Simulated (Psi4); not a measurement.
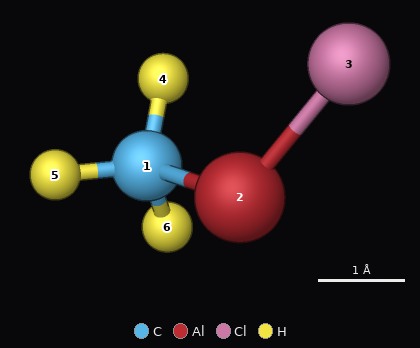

Fig. 1: The input geometry (ball-and-stick view, seen at a tilt; atoms are numbered from 1 in the order of the input). Sticks mark near contacts.

## Single-point calculation, with input and output: CH3AlCl (part 1 of 2)

System: CH3AlCl, multiplicity 2, SMILES [CH3][Al][Cl].
Method: BP86/aug-pcseg-3, UKS (Psi4 1.11).

The geometry comes from this level: PBE0-D4/def2-TZVP.

### Input (run.py)
```python
import psi4

psi4.set_memory('1600 MB')
psi4.set_num_threads(1)
psi4.set_output_file('ch3alcl.out', False)

m = psi4.geometry("""
0 2
C     -0.83412511     0.84848703    -0.54272934
Al     0.23262529    -2.55661047     0.48093530
Cl     3.83349842    -2.92208351     2.20871189
H      0.63362517     2.22477457    -0.07823466
H     -2.58552328     1.37534267     0.41970817
H     -1.20035403     0.90895827    -2.57588568
units bohr
symmetry c1
""")

psi4.set_options({
    'reference': 'uks',
    'puream': True,
    'scf_type': 'df',
    'dft_radial_points': 99,
    'dft_spherical_points': 590,
    'maxiter': 150,
})

result = psi4.energy('bp86/aug-pcseg-3', molecule=m)
print(f'bp86/aug-pcseg-3 energy: {result:.10f} Eh')
```

Hardware: 1 thread of Intel Xeon (Granite Rapids), 16 GiB of memory available, shared host.

Launch command:
```bash
python run.py
```

### Output
```
Psi4 1.11 release

   => Loading Basis Set <=

    Name: AUG-PCSEG-3
    Role: ORBITAL
    Keyword: BASIS

         ---------------------------------------------------------
                                   SCF
                              UKS Reference
                        1 Threads,   1525 MiB Core
         ---------------------------------------------------------

  ==> Geometry <==

    Molecular point group: c1
    Full point group: C1

    Geometry (in Bohr), charge = 0, multiplicity = 2:

       Center              X                  Y                   Z               Mass
    ------------   -----------------  -----------------  -----------------  -----------------
         C           -2.485896235623     2.880825999822    -1.600852704908    12.000000000000
         AL          -1.419145835623    -0.524271500178    -0.577188064908    26.981538530000
         CL           2.181727294377    -0.889744540178     1.150588525092    34.968852682000
         H           -1.018145955623     4.257113539822    -1.136358024908     1.007825032230
         H           -4.237294405623     3.407681639822    -0.638415194908     1.007825032230
         H           -2.852125155623     2.941297239822    -3.634009044908     1.007825032230

  Running in c1 symmetry.

  Rotational constants: A =      0.78523  B =      0.11452  C =      0.10184 [cm^-1]
  Rotational constants: A =  23540.57717  B =   3433.35290  C =   3053.09711 [MHz]
  Nuclear repulsion =  116.150337148412603

  Charge       = 0
  Multiplicity = 2
  Electrons    = 39
  Nalpha       = 20
  Nbeta        = 19

  ==> Algorithm <==

  SCF Algorithm Type is DF.
  DIIS enabled.
  MOM disabled.
  Fractional occupation disabled.
  Guess Type is SAD.
  Energy threshold   = 1.00e-06
  Density threshold  = 1.00e-06
  Integral threshold = 1.00e-12

  ==> Primary Basis <==

  Basis Set: AUG-PCSEG-3
    Blend: AUG-PCSEG-3
    Number of shells: 112
    Number of basis functions: 410
    Number of Cartesian functions: 515
    Spherical Harmonics?: true
    Max angular momentum: 4

  ==> DFT Potential <==

   => LibXC <=

    Version 7.1.2

   => Composite Functional: BP86 <=

    BP86 GGA Exchange-Correlation Functional

    Deriv               =              1
    GGA                 =           TRUE
    Meta                =          FALSE

    Exchange Hybrid     =          FALSE
    MP2 Hybrid          =          FALSE

   => Exchange Functionals <=

    1.0000     XC_GGA_X_B88

   => Correlation Functionals <=

    1.0000     XC_GGA_C_P86

   => LibXC Density Thresholds  <==

    XC_GGA_C_P86:  1.00E-15
    XC_GGA_X_B88:  1.00E-15

   => Molecular Quadrature <=

    Radial Scheme          =       TREUTLER
    Pruning Scheme         =           NONE
    Nuclear Scheme         =       TREUTLER

    Blocking Scheme        =         OCTREE
    BS radius alpha        =              1
    Pruning alpha          =              1
    Radial Points          =             99
    Spherical Points       =            590
    Total Points           =         338473
    Total Blocks           =           2517
    Max Points             =            256
    Max Functions          =            392
    Weights Tolerance      =       1.00E-15

   => Loading Basis Set <=

    Name: (AUG-PCSEG-3 AUX)
    Role: JKFIT
    Keyword: DF_BASIS_SCF

  ==> Integral Setup <==

  DFHelper Memory: AOs need 0.502 GiB; user supplied 0.502 GiB.
  SCF_SUBTYPE=INCORE selected. In-core MEM_DF algorithm will be used.
  Using in-core AOs.

  ==> MemDFJK: Density-Fitted J/K Matrices <==

    J tasked:                   Yes
    K tasked:                    No
    wK tasked:                   No
    Memory [MiB]:               513
    Algorithm:                 Core
    Schwarz Cutoff:           1E-12
    Mask sparsity (%):       3.4836
    Fitting Condition:        1E-10

   => Auxiliary Basis Set <=

  Basis Set: (AUG-PCSEG-3 AUX)
    Blend: DEF2-UNIVERSAL-JKFIT
    Number of shells: 119
    Number of basis functions: 385
    Number of Cartesian functions: 459
    Spherical Harmonics?: true
    Max angular momentum: 4

  Cached 16.7% of DFT collocation blocks in 0.520 [GiB].

  Minimum eigenvalue in the overlap matrix is 1.4354938455E-07.
  Reciprocal condition number of the overlap matrix is 1.0508860576E-08.
    Using symmetric orthogonalization.

  ==> Pre-Iterations <==

  SCF Guess: Superposition of Atomic Densities via on-the-fly atomic UHF (no occupation information).

   -------------------------
    Irrep   Nso     Nmo
   -------------------------
     A        410     410
   -------------------------
    Total     410     410
   -------------------------

  ==> Iterations <==

                           Total Energy        Delta E     RMS |[F,P]|

   @DF-UKS iter SAD:  -742.15466524526119   -7.42155e+02   0.00000e+00
   @DF-UKS iter   1:  -742.14294587759457    1.17194e-02   2.60960e-03 ADIIS/DIIS
   @DF-UKS iter   2:  -740.72290647373268    1.42004e+00   3.54124e-03 ADIIS/DIIS
   @DF-UKS iter   3:  -742.62630607256176   -1.90340e+00   8.28940e-04 ADIIS/DIIS
   @DF-UKS iter   4:  -742.68986728605705   -6.35612e-02   4.37578e-04 ADIIS/DIIS
   @DF-UKS iter   5:  -742.70351171499055   -1.36444e-02   1.51058e-04 ADIIS/DIIS
   @DF-UKS iter   6:  -742.70520083376505   -1.68912e-03   5.85531e-05 DIIS
   @DF-UKS iter   7:  -742.70552159314320   -3.20759e-04   1.18113e-05 DIIS
   @DF-UKS iter   8:  -742.70553337182082   -1.17787e-05   2.64758e-06 DIIS
   @DF-UKS iter   9:  -742.70553405408202   -6.82261e-07   1.34496e-06 DIIS
   @DF-UKS iter  10:  -742.70553415411985   -1.00038e-07   3.83995e-07 DIIS
  Energy and wave function converged.

  ==> Post-Iterations <==

   Electrons on quadrature grid:
      Nalpha   =   19.9999999049 ; deviation = -9.513e-08
      Nbeta    =   18.9999999532 ; deviation = -4.679e-08
      Ntotal   =   38.9999998581 ; deviation = -1.419e-07

   @Spin Contamination Metric:   1.864124789E-03
   @S^2 Expected:                7.500000000E-01
   @S^2 Observed:                7.518641248E-01
   @S   Expected:                5.000000000E-01
   @S   Observed:                5.000000000E-01

    Orbital Energies [Eh]
    ---------------------

    Alpha Occupied:

       1A   -100.689149     2A    -55.427654     3A     -9.892058
       4A     -9.164836     5A     -6.982665     6A     -6.979632
       7A     -6.978811     8A     -3.960022     9A     -2.565508
      10A     -2.561670    11A     -2.557948    12A     -0.734084
      13A     -0.632906    14A     -0.377977    15A     -0.370767
      16A     -0.370600    17A     -0.300931    18A     -0.293799
      19A     -0.285752    20A     -0.178101

    Alpha Virtual:

      21A     -0.088653    22A     -0.020491    23A     -0.015677
      24A     -0.000773    25A      0.004612    26A      0.012015
      27A      0.017796    28A      0.023761    29A      0.025108
      30A      0.026863    31A      0.029913    32A      0.032347
      33A      0.046233    34A      0.047876    35A      0.050850
      36A      0.057451    37A      0.063837    38A      0.064330
      39A      0.066302    40A      0.068100    41A      0.081218
      42A      0.082638    43A      0.086268    44A      0.088112
      45A      0.090503    46A      0.094398    47A      0.100514
      48A      0.102657    49A      0.110446    50A      0.120524
      51A      0.126137    52A      0.128267    53A      0.132363
      54A      0.133755    55A      0.139600    56A      0.140889
      57A      0.150120    58A      0.154216    59A      0.154286
      60A      0.161114    61A      0.165506    62A      0.169402
      63A      0.172024    64A      0.183000    65A      0.185547
      66A      0.190019    67A      0.191470    68A      0.195850
      69A      0.197440    70A      0.214529    71A      0.216654
      72A      0.217985    73A      0.219709    74A      0.223441
      75A      0.229536    76A      0.232892    77A      0.233311
      78A      0.240783    79A      0.240962    80A      0.246023
      81A      0.251170    82A      0.255718    83A      0.255740
      84A      0.263746    85A      0.267330    86A      0.267751
      87A      0.280024    88A      0.285080    89A      0.293739
      90A      0.298529    91A      0.305842    92A      0.312872
      93A      0.329462    94A      0.330035    95A      0.336790
      96A      0.338122    97A      0.341231    98A      0.344247
      99A      0.355928   100A      0.361625   101A      0.362537
     102A      0.366170   103A      0.367478   104A      0.376045
     105A      0.379926   106A      0.383463   107A      0.396657
     108A      0.407083   109A      0.413564   110A      0.418012
     111A      0.419450   112A      0.433221   113A      0.437816
     114A      0.452038   115A      0.454648   116A      0.454986
     117A      0.458487   118A      0.462967   119A      0.468300
     120A      0.472497   121A      0.475689   122A      0.482940
     123A      0.491512   124A      0.496335   125A      0.511123
     126A      0.523589   127A      0.527610   128A      0.528460
     129A      0.547414   130A      0.548421   131A      0.550204
     132A      0.560752   133A      0.579155   134A      0.582289
     135A      0.583432   136A      0.592922   137A      0.594160
     138A      0.595067   139A      0.602940   140A      0.606004
     141A      0.616050   142A      0.618225   143A      0.633165
     144A      0.636818   145A      0.637947   146A      0.642121
     147A      0.648195   148A      0.653095   149A      0.659141
     150A      0.668031   151A      0.671584   152A      0.678546
     153A      0.683462   154A      0.694037   155A      0.696865
     156A      0.704230   157A      0.707675   158A      0.711519
     159A      0.722919   160A      0.730452   161A      0.736896
     162A      0.746291   163A      0.747392   164A      0.765540
     165A      0.767508   166A      0.771134   167A      0.773639
     168A      0.774886   169A      0.798561   170A      0.803592
     171A      0.826531   172A      0.832641   173A      0.839854
     174A      0.847133   175A      0.852468   176A      0.859491
     177A      0.875395   178A      0.884968   179A      0.897403
     180A      0.920372   181A      0.923888   182A      0.935789
     183A      0.962136   184A      0.967069   185A      0.973656
     186A      0.974620   187A      0.997816   188A      1.015103
     189A      1.037103   190A      1.045225   191A      1.068644
     192A      1.107196   193A      1.110531   194A      1.122554
     195A      1.140663   196A      1.191794   197A      1.223305
     198A      1.224920   199A      1.233187   200A      1.272407
     201A      1.279969   202A      1.294340   203A      1.295604
     204A      1.304575   205A      1.324514   206A      1.359975
     207A      1.385428   208A      1.399583   209A      1.421650
     210A      1.440189   211A      1.469513   212A      1.492463
     213A      1.547211   214A      1.575312   215A      1.602027
     216A      1.605610   217A      1.704457   218A      1.707014
     219A      1.714489   220A      1.742090   221A      1.776292
     222A      1.801432   223A      1.806174   224A      1.824674
     225A      1.830093   226A      1.858418   227A      1.860855
     228A      1.883953   229A      1.892949   230A      1.903472
     231A      1.906078   232A      1.960217   233A      1.985186
     234A      2.016015   235A      2.070212   236A      2.101725
     237A      2.129220   238A      2.170002   239A      2.174489
     240A      2.199406   241A      2.208184   242A      2.219554
     243A      2.248068   244A      2.265955   245A      2.359505
     246A      2.390918   247A      2.401403   248A      2.443002
     249A      2.453655   250A      2.509953   251A      2.528244
     252A      2.558609   253A      2.645475   254A      2.647615
     255A      2.673605   256A      2.694740   257A      2.720678
     258A      2.769307   259A      2.771561   260A      2.810297
     261A      2.871570   262A      2.882780   263A      2.946123
     264A      2.973963   265A      3.036464   266A      3.064437
     267A      3.085120   268A      3.180498   269A      3.189993
     270A      3.301564   271A      3.351271   272A      3.443477
     273A      3.496035   274A      3.545948   275A      3.572291
     276A      3.632655   277A      3.648755   278A      3.683531
     279A      3.685536   280A      3.688111   281A      3.693062
     282A      3.702628   283A      3.709583   284A      3.712175
     285A      3.714345   286A      3.723906   287A      3.739286
     288A      3.771491   289A      3.800834   290A      3.819879
     291A      3.828137   292A      3.852601   293A      3.869524
     294A      3.931689   295A      3.979313   296A      4.004110
     297A      4.012074   298A      4.037875   299A      4.054392
     300A      4.087254   301A      4.174143   302A      4.180476
     303A      4.299795   304A      4.464515   305A      4.642929
     306A      4.899413   307A      4.984097   308A      5.019435
     309A      5.029774   310A      5.065342   311A      5.134097
     312A      5.137453   313A      5.261123   314A      5.283949
     315A      5.293951   316A      5.340126   317A      5.407785
     318A      5.460771   319A      5.465492   320A      5.518715
```

Cost: the Psi4 run behind this (6 atoms in its input) took 96 s of wall time on one thread of Intel Xeon 6975P-C (Granite Rapids). The machine was shared with other jobs.
